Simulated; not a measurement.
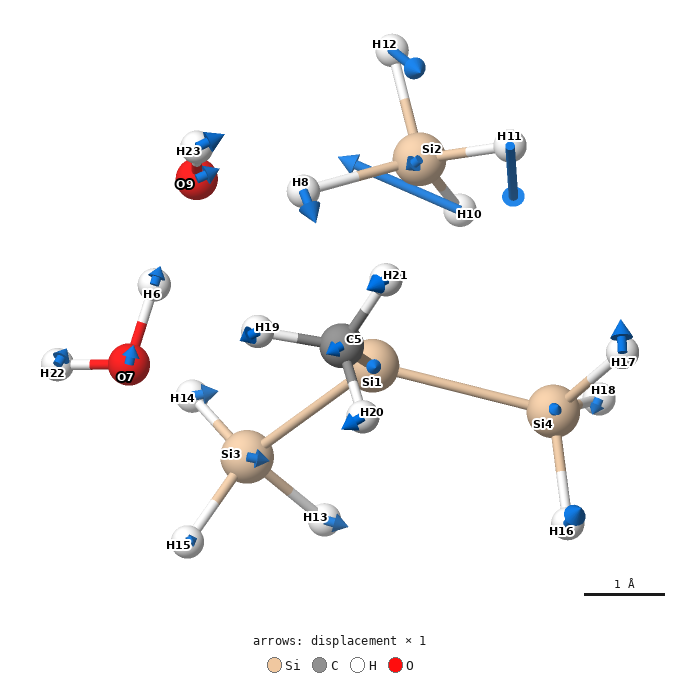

This is a constrained relaxation of CH₁₆O₂Si₄. The starting structure is drawn; blue arrows show the displacements, at their true length. The two geometries are superimposed by the best rigid fit.

Style: ball-and-stick. Shown at a tilt.

The reaction that was planned forms Si1–O7, H6–O9, Si2–H8 and breaks Si1–Si2, H6–O7, H8–O9 (atoms numbered from 1 in input order).

All numbers below come from an electronic-structure code, RKS PBE0-D4/def2-SVP. Set-up: held fixed: the distance between atoms 1 (Si) and 7 (O), the distance between atoms 6 (H) and 9 (O), the distance between atoms 2 (Si) and 8 (H), the distance between atoms 1 (Si) and 2 (Si), the distance between atoms 6 (H) and 7 (O), the distance between atoms 8 (H) and 9 (O), counting from 1; force threshold 0.04 eV/Å; at most 150 steps.

**Which element moves most?**

Hydrogen: up to 1.69 Å, against 0.32 Å for oxygen.

**What happened in the run?**

The energy falls by 14.1 kcal/mol in 24 geometry steps. Largest force component left free by the constraints: 1.1 eV/Å at the start, 0.037 eV/Å at the end. The largest moves after the best rigid fit, 1.69 Å, are those of H10 and H11. Largest moves by element: H 1.69 Å, O 0.32 Å, Si 0.29 Å, C 0.24 Å. Among the contacts that change: Si2–O9 2.993 → 2.586 Å, Si1–H8 2.393 → 2.000 Å, Si3–O7 2.315 → 2.659 Å, Si1–C5 1.918 → 1.877 Å. Among the angles between lasting bonds that change: H8–Si2–H10 122.0° → 98.1°, H8–Si2–H11 117.8° → 132.9°, H10–Si2–H12 105.1° → 115.8°. The run took about 80 s of wall time on a shared GPU.

Hardware: one NVIDIA H100 GPU, with 4 threads of AMD EPYC 7R13. The host and GPU were shared, and the program was a development build.
